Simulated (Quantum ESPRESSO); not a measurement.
# The band structure of GeI₂

A single layer of GeI₂ with a hexagonal cell, 3.5 Å from its lowest to its highest nuclei; a = 4.297 Å in the plane. The plot shows bands taken from a PBE calculation by Quantum ESPRESSO (a plane-wave cutoff of 1578 eV). Dots are the computed points. Zero is the top of the valence band.

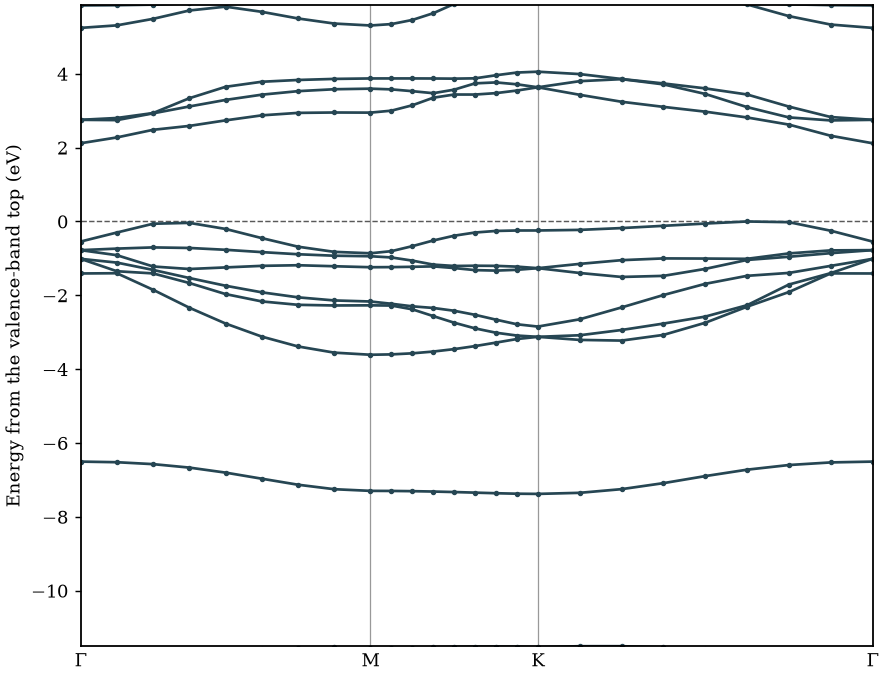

## Exercises

1. Where on the path is the highest filled state?
2. Where is the bottom of the conduction band?
3. Is the gap on this path direct, and how large is it?

## Answers

1. Between Γ and K (about 38 % of the way from Γ).
2. At Γ.
3. Indirect, 2.12 eV; the smallest vertical gap is 2.54 eV.

PBE as a rule gives too small a gap, so the measured one is probably larger. Spin–orbit coupling is left out.

Measured cost of this study's runs, whether or not they are used above (Quantum ESPRESSO's pw.x, PBE, GeI2, 3 atoms, cutoff 116 Ry), all on 4 MPI ranks of Intel Xeon Platinum 8259CL at 2.50GHz (Skylake/Cascade Lake), shared host:

| run | k-mesh | wall time |
| --- | --- | --- |
| SCF | 9×9×1 | 2.5 min |
| bands at fixed density | – | 72 s |

Each time is that of one step. Some steps read the files of earlier runs, which need not all be listed here.

[This study's Quantum ESPRESSO runs used version 7.5.]
